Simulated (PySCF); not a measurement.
## Electronic structure of C2H11B5 in real space

Input

```
{"job": {"kind": "nmr", "xc": "PBE0", "basis": "pcSseg-1", "pop": false}, "charge": 0, "multiplicity": 1}
C     -1.036234    -0.812169     0.174370
B     -2.171913     0.214847     0.178211
B      0.737478     0.186802    -1.695536
B      0.163473     1.663741     0.346378
B      0.334044     0.024246     0.383903
B     -0.235840    -1.027338    -1.157758
H     -1.205962    -1.692972     0.789980
H     -3.011568     0.155097     0.996194
H      1.907506     0.263441    -1.701659
H      0.096251     2.171654     1.405571
C      1.466237    -0.724663     1.238148
H      1.582126    -1.771381     0.961568
H      1.201163    -0.710031     2.295522
H      2.444378    -0.254207     1.156287
H     -0.364249    -2.053959    -1.707293
H     -2.233495     1.064607    -0.627274
H      0.106391     2.431228    -0.536277
H      0.220213     0.871058    -2.500334
```

Launched as:

```sh
OMP_NUM_THREADS=1 python ens_run.py task.json out
```

Geometry: GFN2-xTB.

Theory: PySCF, PBE0/pcSseg-1, SCF density, gas phase, non-relativistic.

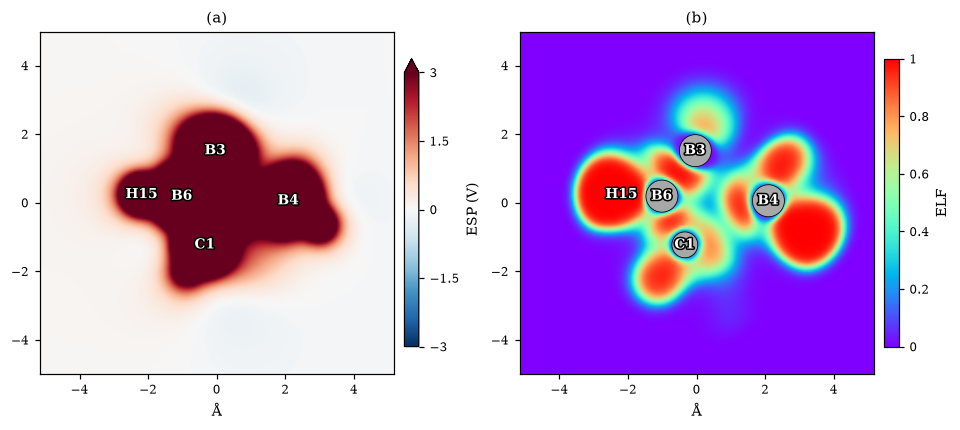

Figure 1. (a) molecular electrostatic potential; (b) ELF on the plane of atoms B3, B6 and H15. Grey discs cover the atomic cores in the ELF map.

> Read the bonding off the picture.

Atoms in the plane: C, B and H. B–B (1.65 Å): the ELF peaks at about 1 between the atoms, as expected for a shared electron pair. B–H (1.17 Å): the ELF climbs to about 1 towards the hydrogen, as it does in any bond to H; a covalent bond by its length. The potential has no marked negative region in this plane.

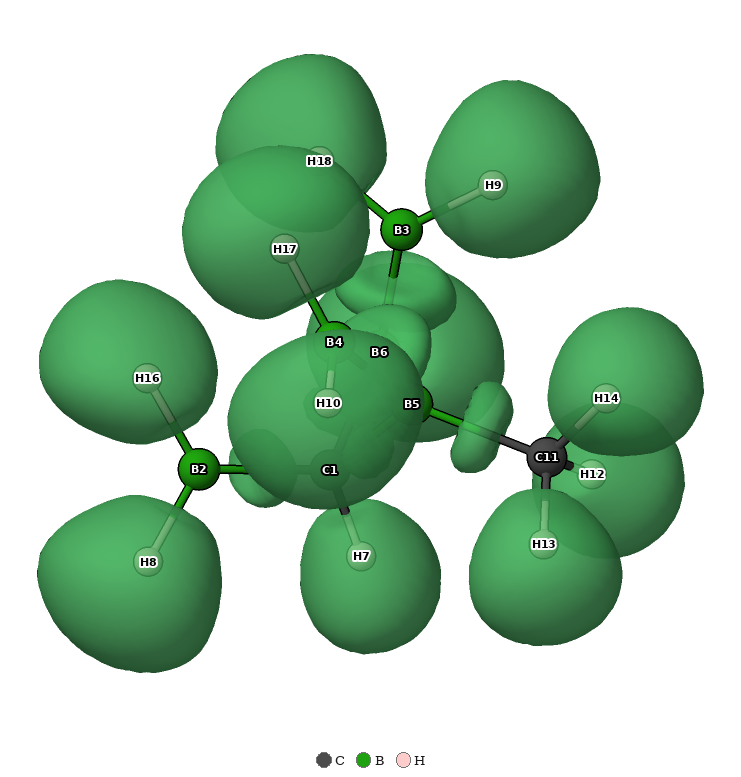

Figure 2. Isosurface of the ELF at 0.85 (green), seen across its widest extent. Core shells and regions of very low density are left out.

> Describe the localisation domains.

The ELF exceeds this value in two regions between bonded B–B atoms (shared pairs), four regions between bonded B–C atoms (shared pairs) and eleven regions around hydrogen nuclei. Along the contacts the grid gives the following. C–B (1.53 Å): the ELF peaks at about 0.95 between the atoms, as expected for a covalent bond.

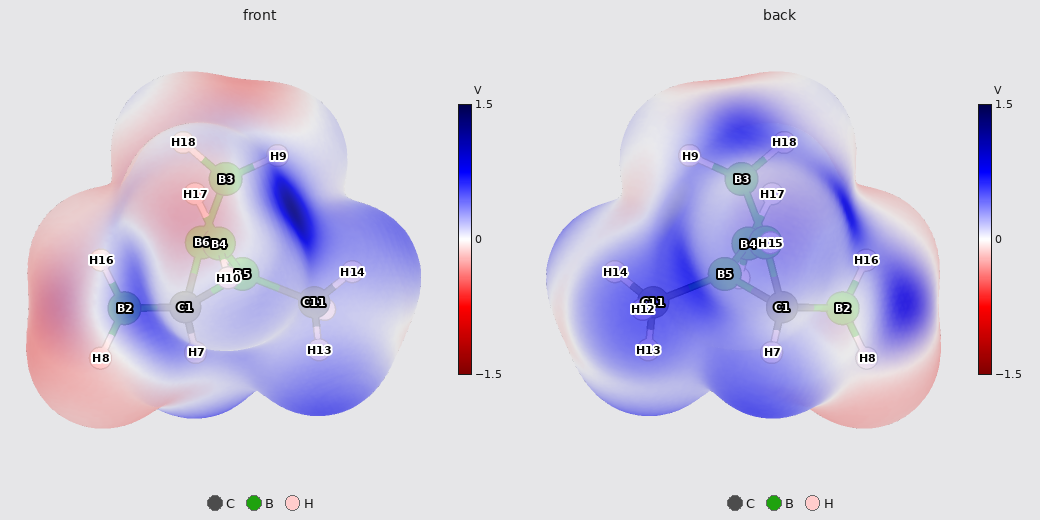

Figure 3. The molecular electrostatic potential painted on the density surface at 0.001 e/bohr³, seen from the front and from behind; red is negative and blue positive.

> Describe the electrostatic potential map.

The most negative region (about −0.3 V, or −7 kcal/mol for a unit charge) lies over H8, the most positive (about +1.1 V, or +25 kcal/mol for a unit charge) over B4.

> What dipole moment does the calculation give?

Its dipole moment is 0.95 D.

The PBE0/pcSseg-1 NMR shielding run behind this (18 atoms in its input) took 23 s on one thread of Arm Neoverse V2, with a peak memory of 0.84 GiB. The host was shared, so the time is rough.
